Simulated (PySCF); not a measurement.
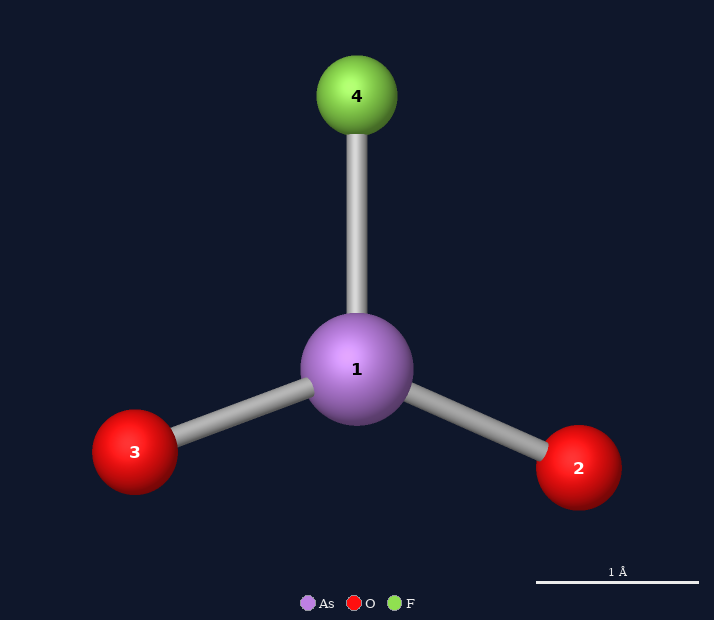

The view is orthographic, and the bar gives the scale. The computed structure is the end point of a PBE0/def2-TZVP optimisation.

Give an XYZ file in the frame of the picture: x to the right, y up, z towards the viewer, origin at the mean of the atomic positions.

```xyz
4
AsO2F
As   0.00  -0.14   0.01
O    1.37  -0.75  -0.52
O   -1.37  -0.66   0.63
F    0.00   1.55  -0.13
```

Cost: the calculation behind this (4 atoms in its input) took 93 s (wall time) on 4 threads (processor not recorded).
